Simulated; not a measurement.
Single-point calculation, with input and output: LaHg₂

The run: single-point calculation of LaHg₂ (3 atoms in the cell). Method and program: DFT PBE, scalar-relativistic, plane waves, PAW, no spin polarisation.

Figures and captions count atoms from 1; the log counts them from 0 in places.

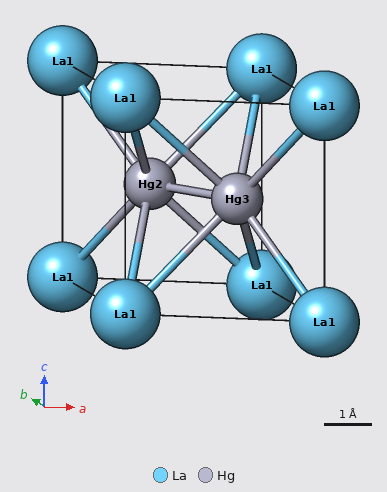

The structure (ball-and-stick view of the cell of the calculation, seen slightly off an axis; atoms are numbered from 1 in the order of the input).

Results in brief:

```tsv
quantity	value
outcome	converged
space group (tolerance 0.01 Å)	P6/mmm (191)
electrons treated	51
free energy	−33876.8909 eV
Fermi energy	14.929 eV
gap on the k-point mesh	none (metallic)
pressure	16.19 GPa
largest force (length of the vector)	under 0.001 eV/Å
hardware	4 threads of Arm Neoverse N1, 98 GiB of memory available, shared host
wall time	2.6 s (CPU time 9.2 s)
peak memory	0.46 GiB
```

Remarks:

Spin–orbit coupling is left out, which matters for Hg.

Input:
```yaml
crystal:
  lattice:
    - [4.3557215195, 0.0, 0.0]
    - [-2.1778607598, 3.7721654878, 0.0]
    - [0.0, 0.0, 4.7162100195]
  atoms:
    - { symbol: La, position: [0.0, 0.0, 0.0] }
    - { symbol: Hg, position: [0.3333333333, 0.6666666667, 0.5] }
    - { symbol: Hg, position: [0.6666666667, 0.3333333333, 0.5] }
basis:
  ecutwfc: 420
  ecutrho_ratio: 4
kpoints:
  mp_grid: { grid: [8, 8, 6] }
hamiltonian:
  xc: pbe
scf:
  occupations: { method: gaussian, width: 0.05 }
output:
  forces: true
  stress: true
  eigenvalues: true
```

Command:
```bash
dft run input.yaml --threads 4 --pin off --max-ram 6144MiB --backend cpu --events-out ev --progress --plain --runs-dir out
```

Output:
```
Engine: dft, aarch64-unknown-linux-gnu
Pseudopotentials: kind: paw
Pseudopotential: La, paw, valence charge 11, recommended cutoff 420 eV (normal), La.paw
Pseudopotential: Hg, paw, valence charge 20, recommended cutoff 420 eV (normal), Hg.paw
Functional definition: PBE
  parameter kappa = 0.804
  parameter beta = 0.06672455060314922
  exchange = pbe_x(kappa = kappa, mu = beta*pi^2/3)
  correlation = pbe_c(beta = beta)
Crystal: 3 atoms, lattice volume = 77.490 Å³
Basis set: ecut = 420 eV, 1545 PW (Γ), exchange–correlation on 60×60×64 points (8 copies of the dense FFT grid, shifted against one another)
Bands: 31, of which v1, the nominal top of the filled ones, is band 26 counted from 1 (25 counted from 0)
Symmetry: 24 space group operations
Space group: P6/mmm (ITA 191), of the structure as read, at distance tolerance 4.3e-5 Å
k-points: 40 of 384
Non-local potential: La, projectors of the file, l = 0: 3, l = 1: 2, l = 2: 2, l = 3: 3
Non-local potential: Hg, projectors of the file, l = 0: 3, l = 1: 2, l = 2: 2, l = 3: 1
PAW form: soft (Blöchl's): semilocal exchange-correlation on the pseudo side does not see the compensation charge
PAW one-centre angular grid: La, 590 points (default); XC on 64 Gauss nodes
PAW one-centre angular grid: Hg, 590 points (default); XC on 64 Gauss nodes
Initial density: superposition of atomic densities (neutral atoms: chi_scale 0, normalization atom), corrected by the library's trained network
Initial wavefunctions: pseudopotential atomic-orbital guess
Functional: x = pbe(κ = 0.804, μ = 0.2195149727645171), c = pbe(β = 0.06672455060314922)
SCF iter   1: F=—  HF=-33876.888828 eV  |F-HF|=—  |Δ(HF+E_count)|=         —  Δρ=3.17e-3  dr2=6.89e-3  ethr=1.77e-3  ⟨swp⟩=5.0  Hψ=4286  notcnv=0
preconditioner: auto → Kerker (q_TF=auto, 2.545 Å⁻¹)  [metal: Δε(μ)=0.015 eV  Ē_g=9.533 eV  σ=0.050 eV  W_gap=0.17  n_scr=20 (ndim 8)  ℏωp=24.2 eV  f_vac=0.000  D(μ)=4.29/eV (n_scr^D=40)]
SCF iter   2: F=—  HF=-33876.890758 eV  |F-HF|=—  |Δ(HF+E_count)|=   1.93e-3  Δρ=1.77e-3  dr2=2.14e-3  ethr=1.35e-5  ⟨swp⟩=2.7  Hψ=2763  notcnv=0  defer=45
SCF iter   3: F=—  HF=-33876.890844 eV  |F-HF|=—  |Δ(HF+E_count)|=   8.57e-5  Δρ=5.62e-4  dr2=3.19e-4  ethr=4.19e-6  ⟨swp⟩=2.0  Hψ=2121  notcnv=0  defer=45
SCF iter   4: F=—  HF=-33876.890894 eV  |F-HF|=—  |Δ(HF+E_count)|=   5.02e-5  Δρ=1.98e-4  dr2=3.97e-5  ethr=6.25e-7  ⟨swp⟩=2.7  Hψ=2046  notcnv=0  defer=45
SCF iter   5: F=—  HF=-33876.890901 eV  |F-HF|=—  |Δ(HF+E_count)|=   6.56e-6  Δρ=5.39e-5  dr2=3.75e-6  ethr=7.79e-8  ⟨swp⟩=2.9  Hψ=2143  notcnv=0  defer=45
SCF iter   6: F=—  HF=-33876.890901 eV  |F-HF|=—  |Δ(HF+E_count)|=   4.24e-7  Δρ=1.44e-5  dr2=1.85e-7  ethr=7.36e-9  ⟨swp⟩=2.0  Hψ=1415  notcnv=0  defer=45
SCF iter   7: F=-33876.890901 eV  HF=-33876.890901 eV  |F-HF|=6.62e-10  |Δ(HF+E_count)|=   1.88e-8  Δρ=3.07e-6  dr2=8.54e-9  ethr=1.96e-10  ⟨swp⟩=8.0  Hψ=5514  notcnv=0
SCF 1 converged in 7 iterations: F = -33876.890901 eV  dr2 = 8.54e-9
  greatest PAW one-centre occupation: 1.000 electrons in one spin orbital (limit 2), on the Hg atom at site 2 (counted from 0), in its partial waves of l = 0
```

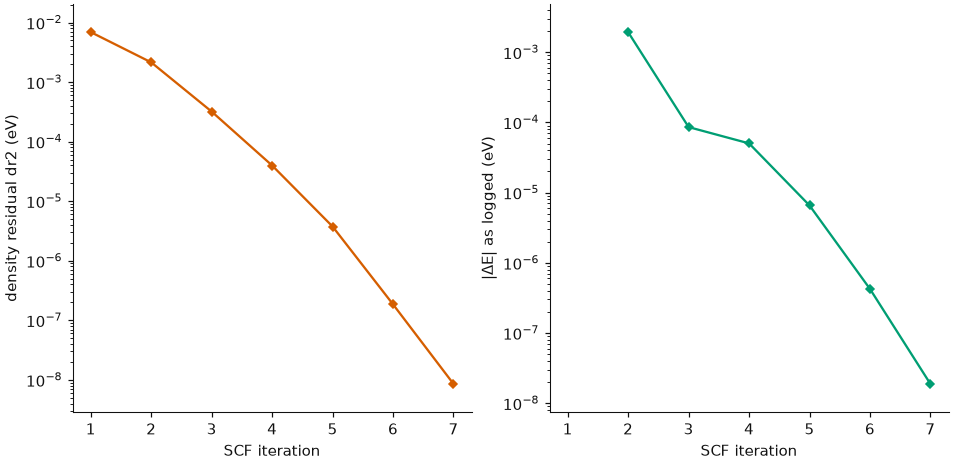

Convergence of the self-consistent field: density residual dr2 and size of the energy change against the SCF iteration. The residual falls at every step.

```
SCF converged after 7 iterations
Free energy (F): -33876.890901 eV
Harris-Foulkes:  -33876.890901 eV  (|F-HF|=6.62e-10)
Internal energy: -33876.885699 eV  (E = F + TS)
E sigma→0 (E₀):  -33876.888300 eV
Entropy (-TS):   -0.005203 eV (-1.734 meV/atom)
Fermi energy:    14.928524 eV
--- Per-component energies (eV) ---
  E_band       = -813.009337
  E_kinetic    = 1407.379710
  E_local      = -6748.454850  (includes V_loc(G=0)·N_el)
  E_nonlocal   = 234.465824
  E_hartree    = 2957.349120
  E_xc         = -585.245399
  E_vxc        = -679.160095  (∫ρ·V_xc dr)
  E_paw        = -25302.400160  (= ΣΔE_a)
  E_vpaw       = -941.936550  (= ΣTr[D̂ρ^β])
  E_aug_tail   = 0.001886  (compensation charges beyond the density's cutoff)
  E_ewald      = -5839.981829
  E_smearing   = -0.005203  (= −TS)
  E_closure    = -0.000000  (closes the sum)
  Σ components = -33876.890901   (vs F -33876.890901, Δ=0.00e0)
--- Forces (eV/Å), atoms counted from 1 ---
  atom   1  La     0.00000000    -0.00000000     0.00000000
  atom   2  Hg     0.00000000    -0.00000000     0.00000000
  atom   3  Hg    -0.00000000     0.00000000     0.00000000
  max |Σ_I F_I| component: 1.85e-17 eV/Å
--- Stress (GPa, compression-positive) ---
       23.900883       0.000000       0.000000
        0.000000      23.900883       0.000000
        0.000000       0.000000       0.767631
  P = ⅓ Tr σ = 16.1898 GPa (161.898 kbar)
--- Band table (eV; the first three rows and the last of 40) ---
  k-point 0: bands = ["-100.7409", "-100.7096", "-49.3332", "-49.3332", "-49.1347", "-49.0808", "-49.0668", "-49.0668", "-18.1670", "-1.8484", "-1.7298", "-1.7298", "4.9931", "6.5970", "6.5970", "6.6185", "6.6185", "7.1947", "7.2278", "7.2278", "8.1372", "8.1372", "8.2086", "15.0363", "15.2261", "15.3771", "15.3771", "16.1393", "16.5411", "16.5411", "16.5443"]
  k-point 1: bands = ["-100.7409", "-100.7096", "-49.3332", "-49.3332", "-49.1347", "-49.0808", "-49.0668", "-49.0668", "-18.1656", "-1.8987", "-1.7279", "-1.7279", "5.0850", "6.5770", "6.5770", "6.6224", "6.6224", "7.1961", "7.1961", "7.3771", "8.1681", "8.1681", "8.2379", "13.8402", "15.5625", "15.5625", "15.7996", "16.1354", "16.5502", "16.5502", "16.5574"]
  k-point 2: bands = ["-100.7409", "-100.7096", "-49.3332", "-49.3332", "-49.1348", "-49.0809", "-49.0668", "-49.0668", "-18.1629", "-1.9955", "-1.7241", "-1.7241", "5.2525", "6.5426", "6.5426", "6.6250", "6.6250", "7.1380", "7.1380", "7.8599", "8.2245", "8.2245", "8.2974", "12.3725", "15.9783", "15.9783", "16.1267", "16.2401", "16.5747", "16.5747", "16.6279"]
  k-point 39: bands = ["-100.7275", "-100.7231", "-49.3587", "-49.2238", "-49.1774", "-49.1116", "-49.1041", "-49.0408", "-18.1398", "-1.9617", "-1.9181", "-1.8895", "5.2459", "5.9341", "5.9773", "6.2288", "7.1484", "7.4741", "7.9484", "7.9577", "8.5659", "9.4054", "10.0616", "10.4367", "14.1608", "14.4357", "14.8023", "16.3606", "16.4886", "16.5169", "16.5489"]
```

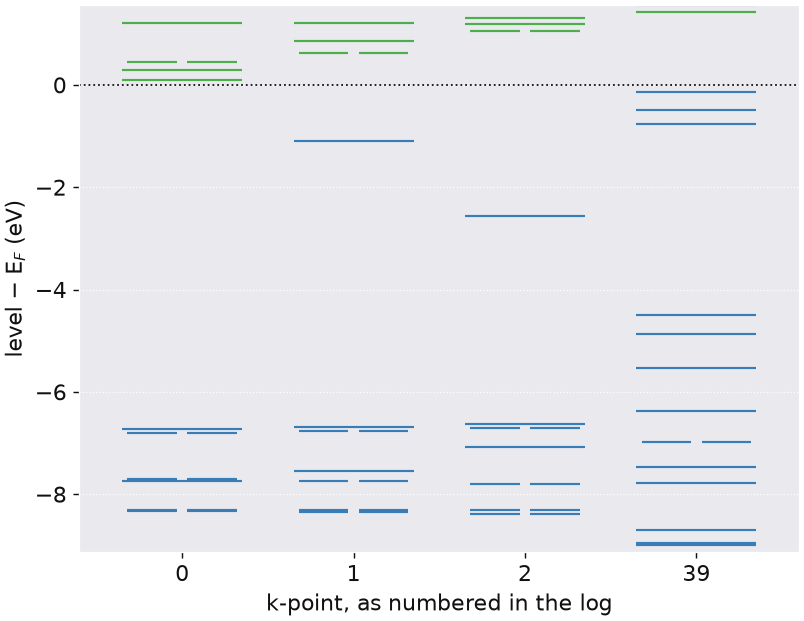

Kohn–Sham levels near the Fermi level (dotted) at the few k-points that the log prints; levels within 0.02 eV of each other stand side by side. The system is metallic on the full mesh.
